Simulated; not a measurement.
# Geometry relaxation, with input and output: GaNH6O (part 1 of 2)

The run: geometry relaxation of GaNH6O. Method and program: RKS PBE0/def2-SVPD.

The input holds or restrains some coordinates. It belongs to a series of runs on one base structure; here: pulled along the bonds that form and break, towards end A.

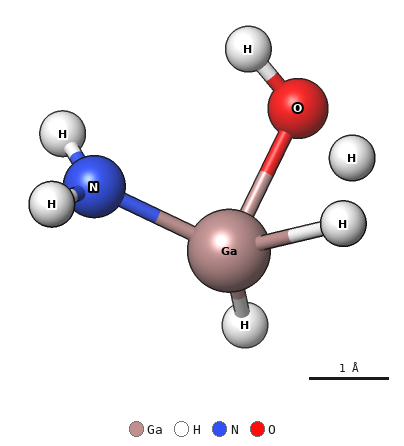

**Figure 1.** The structure as given in the input (ball-and-stick view, seen on its broad side). Sticks mark near contacts. Bond lengths as drawn: Ga–H 1.57 to 1.92 Å, Ga–N 1.93 Å, Ga–O 2.09 Å, H–N 1.06 Å and H–O 1.01 Å.

### The input
```yaml
crystal:
  periodic: [false, false, false]
  atoms:
    - { symbol: Ga, position_ang: [0.0, 0.0, 0.0] }
    - { symbol: H, position_ang: [0.0, 0.0, 1.92] }
    - { symbol: H, position_ang: [1.3596, 0.0, -0.785] }
    - { symbol: "N", position_ang: [-1.6714, 0.0, -0.965] }
    - { symbol: H, position_ang: [-2.3403, -0.8164, -0.8664] }
    - { symbol: H, position_ang: [-1.9204, 0.8164, -1.5936] }
    - { symbol: O, position_ang: [-0.2614, 1.9661, 0.659] }
    - { symbol: H, position_ang: [-1.2001, 2.2714, 0.4451] }
    - { symbol: H, position_ang: [-0.1319, 0.9924, 1.8157] }
basis:
  gaussian: { orbitals: def2-SVPD }
hamiltonian:
  xc: pbe0
relax:
  f_tol: 0.15
  max_steps: 25
  restrain:
    - { distance: [0, 6], at: 2.99, k: 30.0 }
    - { distance: [8, 1], at: 1.86, k: 30.0 }
    - { distance: [0, 1], at: 1.57, k: 30.0 }
    - { distance: [8, 6], at: 1.01, k: 30.0 }
```

Launched with:
```bash
dft run input.yaml --threads 4 --pin off --max-ram 5120MiB --backend cpu --events-out ev --progress --plain --runs-dir out
```

### Output
```
The last accepted step is kept in [file] (removed where the run ends without a failure and the disk answers)
Engine: dft, aarch64-unknown-linux-gnu
Functional definition: PBE0
  parameter a = 0.25
  parameter kappa = 0.804
  parameter beta = 0.06672455060314922
  exchange = (1 - a)*pbe_x(kappa = kappa, mu = beta*pi^2/3) + a*exact_x
  correlation = pbe_c(beta = beta)
1339 factors; integrals over basis functions are off by at most 5.6e-4 eV
mean field evaluation 1: about -55979.9162 eV, gradient 7.6e1 eV
mean field evaluation 2: about -55903.8019 eV, gradient 1.8e2 eV
mean field evaluation 4: about -55990.5449 eV, gradient 1.6e1 eV
mean field evaluation 8: about -55991.0346 eV, gradient 2.7e-1 eV
mean field evaluation 16: about -55991.0347 eV, gradient 2.9e-5 eV
mean field -55991.03466347 eV, -2057.6325717961 hartree, gradient 2.9e-5 eV, S^2 0.000000; 0 other end points of the search recorded, 0 dependent functions left out
the calculation of the forces begins
reference -55991.03470349 eV, -2057.6325732668 hartree; 26, 26 occupied and 103, 103 virtual orbitals, 1339 factors
relax step   1: F+E_penalty+E_count = -55991.03466347 eV  Δ(F+E_penalty+E_count) = +0.000e0 eV  max|allowed force component| = 2.934e0 eV/Å  E_restraint = 28.77627672 eV  max|allowed force component, restraints' pulls added| = 3.459e1 eV/Å  Δτ_max = 0.0000 Å  (27 SCF iters, accepted)
  distance Ga 0 - O 6 = 2.0900 Å
  distance H 8 - H 1 = 1.0065 Å
  distance Ga 0 - H 1 = 1.9200 Å
  distance H 8 - O 6 = 1.5175 Å
these checks for a lower state are left out or cut short: starts, cluster_reference, orbital_swaps, neighbouring_geometries, increment
1339 factors; integrals over basis functions are off by at most 1.5e-3 eV
mean field -55991.13435423 eV, -2057.6362353640 hartree, gradient 5.2e-5 eV, S^2 0.000000; 0 other end points of the search recorded, 0 dependent functions left out
[... from here on the field's lines of each further geometry are left out, up to the last ...]
relax step   2: F+E_penalty+E_count = -55991.13435423 eV  Δ(F+E_penalty+E_count) = -9.969e-2 eV  max|allowed force component| = 3.083e0 eV/Å  E_restraint = 13.70720437 eV  max|allowed force component, restraints' pulls added| = 2.445e1 eV/Å  Δτ_max = 0.1950 Å  (32 SCF iters, accepted)
relax step   3: F+E_penalty+E_count = -55991.88940278 eV  Δ(F+E_penalty+E_count) = -7.550e-1 eV  max|allowed force component| = 3.030e0 eV/Å  E_restraint = 4.56325895 eV  max|allowed force component, restraints' pulls added| = 1.317e1 eV/Å  Δτ_max = 0.1949 Å  (31 SCF iters, accepted)
relax step   4: F+E_penalty+E_count = -55992.48700952 eV  Δ(F+E_penalty+E_count) = -5.976e-1 eV  max|allowed force component| = 2.033e0 eV/Å  E_restraint = 0.30863314 eV  max|allowed force component, restraints' pulls added| = 5.106e0 eV/Å  Δτ_max = 0.1990 Å  (31 SCF iters, accepted)
relax step   5: F+E_penalty+E_count = -55992.78029682 eV  Δ(F+E_penalty+E_count) = -2.933e-1 eV  max|allowed force component| = 1.539e0 eV/Å  E_restraint = 0.01801222 eV  max|allowed force component, restraints' pulls added| = 1.093e0 eV/Å  Δτ_max = 0.1926 Å  (31 SCF iters, accepted)
relax step   6: F+E_penalty+E_count = -55992.72331797 eV  Δ(F+E_penalty+E_count) = +5.698e-2 eV  max|allowed force component| = 3.832e0 eV/Å  E_restraint = 0.00905118 eV  max|allowed force component, restraints' pulls added| = 3.832e0 eV/Å  Δτ_max = 0.1941 Å  (29 SCF iters, rejected (line search))
relax step   7: F+E_penalty+E_count = -55992.90468353 eV  Δ(F+E_penalty+E_count) = -1.244e-1 eV  max|allowed force component| = 1.365e0 eV/Å  E_restraint = 0.01469074 eV  max|allowed force component, restraints' pulls added| = 6.563e-1 eV/Å  Δτ_max = 0.0944 Å  (27 SCF iters, accepted)
relax step   8: F+E_penalty+E_count = -55992.98735746 eV  Δ(F+E_penalty+E_count) = -8.267e-2 eV  max|allowed force component| = 1.161e0 eV/Å  E_restraint = 0.01468293 eV  max|allowed force component, restraints' pulls added| = 3.646e-1 eV/Å  Δτ_max = 0.0973 Å  (28 SCF iters, accepted)
relax step   9: F+E_penalty+E_count = -55993.07399792 eV  Δ(F+E_penalty+E_count) = -8.664e-2 eV  max|allowed force component| = 1.118e0 eV/Å  E_restraint = 0.01394205 eV  max|allowed force component, restraints' pulls added| = 3.242e-1 eV/Å  Δτ_max = 0.1500 Å  (27 SCF iters, accepted)
relax step  10: F+E_penalty+E_count = -55993.14633129 eV  Δ(F+E_penalty+E_count) = -7.233e-2 eV  max|allowed force component| = 9.836e-1 eV/Å  E_restraint = 0.01128340 eV  max|allowed force component, restraints' pulls added| = 3.177e-1 eV/Å  Δτ_max = 0.2000 Å  (27 SCF iters, accepted)
relax step  11: F+E_penalty+E_count = -55993.17011289 eV  Δ(F+E_penalty+E_count) = -2.378e-2 eV  max|allowed force component| = 9.465e-1 eV/Å  E_restraint = 0.01131408 eV  max|allowed force component, restraints' pulls added| = 2.626e-1 eV/Å  Δτ_max = 0.2000 Å  (28 SCF iters, accepted)
relax step  12: F+E_penalty+E_count = -55993.17812880 eV  Δ(F+E_penalty+E_count) = -8.016e-3 eV  max|allowed force component| = 9.193e-1 eV/Å  E_restraint = 0.01087270 eV  max|allowed force component, restraints' pulls added| = 7.089e-2 eV/Å  Δτ_max = 0.1354 Å  (28 SCF iters, accepted)
relax step  13: F+E_penalty+E_count = -55993.14701369 eV  Δ(F+E_penalty+E_count) = +3.112e-2 eV  max|allowed force component| = 9.978e-1 eV/Å  E_restraint = 0.01067944 eV  max|allowed force component, restraints' pulls added| = 8.905e-1 eV/Å  Δτ_max = 0.1714 Å  (28 SCF iters, rejected (line search))
relax step  14: F+E_penalty+E_count = -55993.18006960 eV  Δ(F+E_penalty+E_count) = -1.941e-3 eV  max|allowed force component| = 8.878e-1 eV/Å  E_restraint = 0.01068612 eV  max|allowed force component, restraints' pulls added| = 2.178e-1 eV/Å  Δτ_max = 0.0839 Å  (25 SCF iters, accepted)
relax step  15: F+E_penalty+E_count = -55993.18290093 eV  Δ(F+E_penalty+E_count) = -2.831e-3 eV  max|allowed force component| = 8.803e-1 eV/Å  E_restraint = 0.01074250 eV  max|allowed force component, restraints' pulls added| = 1.544e-1 eV/Å  Δτ_max = 0.1000 Å  (28 SCF iters, accepted)
relax step  16: F+E_penalty+E_count = -55993.18849616 eV  Δ(F+E_penalty+E_count) = -5.595e-3 eV  max|allowed force component| = 9.008e-1 eV/Å  E_restraint = 0.01100359 eV  max|allowed force component, restraints' pulls added| = 7.761e-2 eV/Å  Δτ_max = 0.1500 Å  (28 SCF iters, accepted)
relax step  17: F+E_penalty+E_count = -55993.16378294 eV  Δ(F+E_penalty+E_count) = +2.471e-2 eV  max|allowed force component| = 1.553e0 eV/Å  E_restraint = 0.01114961 eV  max|allowed force component, restraints' pulls added| = 1.556e0 eV/Å  Δτ_max = 0.1950 Å  (28 SCF iters, rejected (line search))
relax step  18: F+E_penalty+E_count = -55993.18625926 eV  Δ(F+E_penalty+E_count) = +2.237e-3 eV  max|allowed force component| = 1.031e0 eV/Å  E_restraint = 0.00738632 eV  max|allowed force component, restraints' pulls added| = 3.848e-1 eV/Å  Δτ_max = 0.0935 Å  (26 SCF iters, accepted)
the calculation of the forces begins
reference -55993.19596605 eV, -2057.7119982008 hartree; 26, 26 occupied and 103, 103 virtual orbitals, 1340 factors
relax step  19: F+E_penalty+E_count = -55993.19592563 eV  Δ(F+E_penalty+E_count) = -9.666e-3 eV  max|allowed force component| = 8.320e-1 eV/Å  E_restraint = 0.01129595 eV  max|allowed force component, restraints' pulls added| = 9.115e-2 eV/Å  Δτ_max = 0.1000 Å  (25 SCF iters, accepted)
```

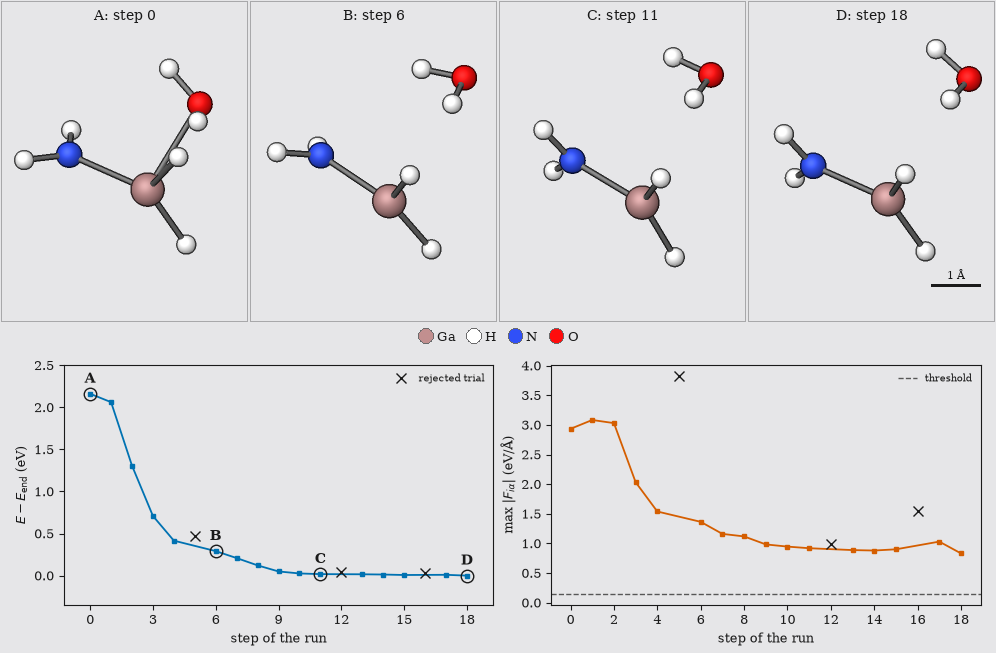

**Figure 2.** Frames of the restrained relaxation (ball-and-stick view, seen at a tilt) above the curves, on which the letters mark them (the first geometry is step 0 here and step 1 in the log).

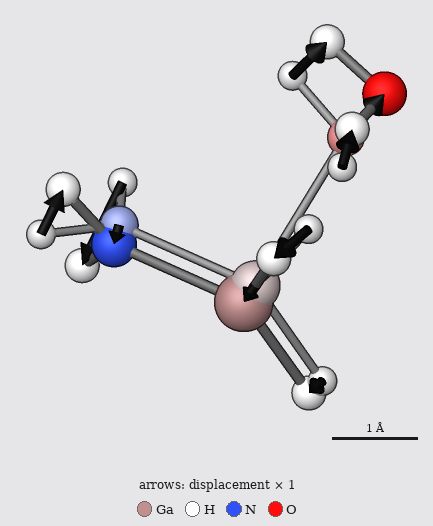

**Figure 3.** Start (faint) and end (solid) with the displacements as black arrows, at true length (ball-and-stick view, seen at a tilt). The two geometries are laid on each other by the best rigid fit. The atom that moves furthest after the best rigid fit is H6 (1.10 Å). By element the largest moves are H 1.10 Å, O 0.80 Å, Ga 0.25 Å, N 0.24 Å. Distances before and after: Ga1–O7 2.090 → 2.984 Å, O7–H9 1.518 → 0.984 Å, Ga1–H2 1.920 → 1.571 Å, Ga1–N4 1.930 → 1.820 Å. New bonds form: O7–H9 (1.52 → 0.98 Å). Bonds break: Ga1–O7 (2.09 → 2.98 Å). Among the angles that change: H5–N4–H6 120.0° → 111.5°, H2–Ga1–H3 120.0° → 126.6°, H2–Ga1–N4 120.0° → 114.4°. The energy falls by 2.161 eV in 18 geometry steps. Largest force component: 2.9 eV/Å at the start, 0.83 eV/Å at the end. The line search rejected the trial steps at points 5, 12, 16 (counted from 0) and went back. (Atoms are counted from 1 in the order of the input.)

```
  distance Ga 0 - O 6 = 2.9844 Å
  distance H 8 - H 1 = 1.8655 Å
  distance Ga 0 - H 1 = 1.5714 Å
  distance H 8 - O 6 = 0.9837 Å
1340 factors; integrals over basis functions are off by at most 1.2e-3 eV
mean field -55993.19592563 eV, -2057.7119967156 hartree, gradient 8.8e-5 eV, S^2 0.000000; 1 other end points of the search recorded, 0 dependent functions left out
the calculation of the forces begins
reference -55993.19596605 eV, -2057.7119982008 hartree; 26, 26 occupied and 103, 103 virtual orbitals, 1340 factors
Total energy: -55993.19596605 eV, -2057.7119982008 hartree
Atom 0 at     0.027069    -0.172887    -0.165870 Å, force    -0.031198     0.103133     0.040272 eV/Å
Atom 1 at    -0.102702    -0.295945     1.395322 Å, force     0.017119    -0.142113     0.009432 eV/Å
Atom 2 at     1.346388    -0.118888    -0.985754 Å, force     0.008974     0.014917     0.000677 eV/Å
Atom 3 at    -1.558929    -0.210304    -1.058834 Å, force     0.015968     0.000092    -0.026119 eV/Å
Atom 4 at    -2.461619    -0.311463    -0.616859 Å, force    -0.009522    -0.007134     0.005913 eV/Å
Atom 5 at    -1.642615    -0.167664    -2.065299 Å, force    -0.000951     0.005689     0.011357 eV/Å
Atom 6 at    -0.268380     2.395764     1.324581 Å, force    -0.129956    -0.829842     0.224664 eV/Å
Atom 7 at    -1.167520     2.593442     1.039491 Å, force     0.070546     0.023281     0.026165 eV/Å
Atom 8 at    -0.337592     1.517846     1.763020 Å, force     0.059020     0.831977    -0.292359 eV/Å
Dipole moment:    -0.424694    -0.183737    -0.087038 e Å
```

### Trajectory as extended XYZ (Å, eV, eV/Å), 19 frames, from step=1 to step=19
```
9
Properties=species:S:1:pos:R:3:forces:R:3 step=1 energy=-55991.03466
Ga    0.0000    0.0000    0.0000   -1.5223   2.9340  -0.8759
H     0.0000    0.0000    1.9200   -0.0295   0.4676  -0.2023
H     1.3596    0.0000   -0.7850    0.0584  -0.5978   0.5587
N    -1.6714    0.0000   -0.9650   -0.1320  -1.1951   0.5951
H    -2.3403   -0.8164   -0.8664    0.9065   1.9006  -0.7161
H    -1.9204    0.8164   -1.5936    0.2394  -1.7271   1.2183
O    -0.2614    1.9661    0.6590   -1.1841  -0.5584   0.3657
H    -1.2001    2.2714    0.4451    1.9072  -0.8021   0.6047
H    -0.1319    0.9924    1.8157   -0.2436  -0.4217  -1.5481
9
Properties=species:S:1:pos:R:3:forces:R:3 step=2 energy=-55991.13435
Ga    0.0056   -0.1187    0.0158   -1.1539   2.2084  -0.0399
H     0.0175   -0.1293    1.8565   -0.0867  -0.0260  -1.1354
H     1.3601   -0.0071   -0.7795   -0.0633  -0.4209   0.3529
N    -1.6676   -0.0100   -0.9579    0.3356  -0.5722   0.6348
H    -2.3370   -0.8048   -0.8726    0.4972   1.4307  -0.5099
H    -1.9167    0.8028   -1.5827    0.3218  -1.6811   1.0012
O    -0.2749    2.0603    0.7678    0.0041  -2.2455   1.7402
H    -1.1945    2.2696    0.4493    1.1045  -0.6909   1.0390
H    -0.1583    1.1670    1.7331   -0.9593   1.9976  -3.0829
```

Run time: the PBE0/def2-SVPD relaxation behind this (9 atoms in its input) took 41 s on 4 threads of Arm Neoverse V1, with a peak memory of 0.31 GiB. The host was shared, and the program was a development build.
